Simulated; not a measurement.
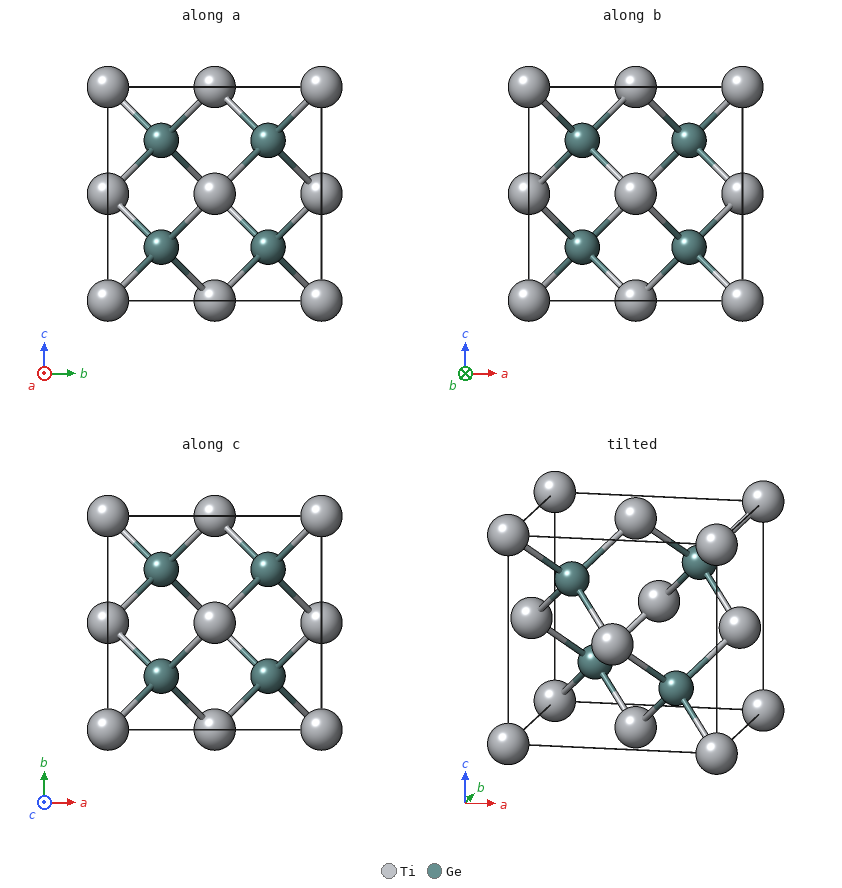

Ball-and-stick drawing of the structure, looking along the a axis, along the b axis, along the c axis and slightly off an axis. Atoms at the boundary of the conventional unit cell (the box) are drawn once for each face, edge or corner they touch.

Lattice parameters: a = 5.448 Å, b = 5.448 Å, c = 5.448 Å, α = 90.00°, β = 90.00°, γ = 90.00°. Put a along x and b in the xy plane.

Q: Write down what is shown as a POSCAR file.

A:
```
Ti Ge
1.0
     5.448    0.000    0.000
     0.000    5.448    0.000
     0.000    0.000    5.448
Ti Ge
4 4
Direct
  0.0000 0.0000 0.0000
  0.0000 0.5000 0.5000
  0.5000 0.0000 0.5000
  0.5000 0.5000 0.0000
  0.2500 0.2500 0.7500
  0.2500 0.7500 0.2500
  0.7500 0.2500 0.2500
  0.7500 0.7500 0.7500
```

It goes back to a structure type filled with these elements by a generator (whether the compound takes this form wasn't checked). It was relaxed with DFT LDA, scalar-relativistic, plane waves, PAW under a constraint or pressure on the cell, so some stress remains.

At this level of theory the cell isn't at rest (compressed, at 12 GPa), so its distances can differ from those at equilibrium, the more so the softer the solid.

Run time: the LDA cell relaxation behind this (2 atoms in its input) took 38 s of wall time on one thread (processor not recorded). The program was a development build.
